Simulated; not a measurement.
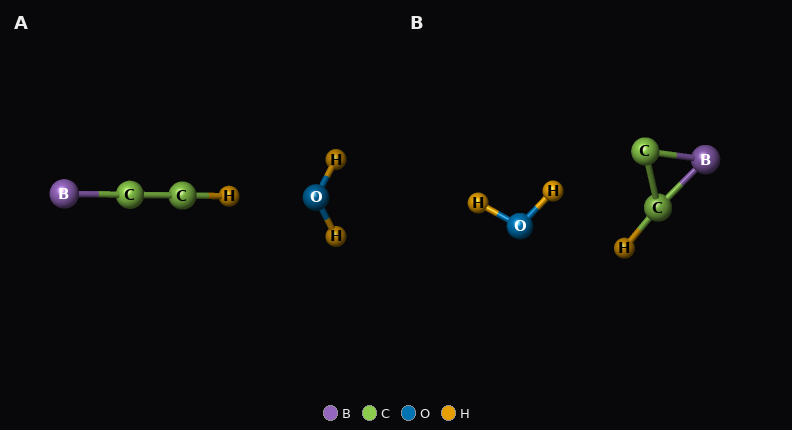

2 stationary structures of one formula. Geometries: PBE0-D4/def2-TZVP. Electronic energies: ωB97M-V/def2-TZVPP, without zero-point energy. No frequency run is at hand to confirm each as a minimum. Each is one conformer, not always the lowest.

Which is lowest in energy, and by how much?

Answer. A is lowest; B lies 104.3 kJ/mol above it (C1).

Of two timed runs behind this (wB97M-V/def2-TZVPP; inputs of 7 atoms), the shorter took 6 s of wall time and the longer 8 s, on 2 threads of Arm Neoverse V1. The hosts were shared, so the times are rough. The program was a development build.
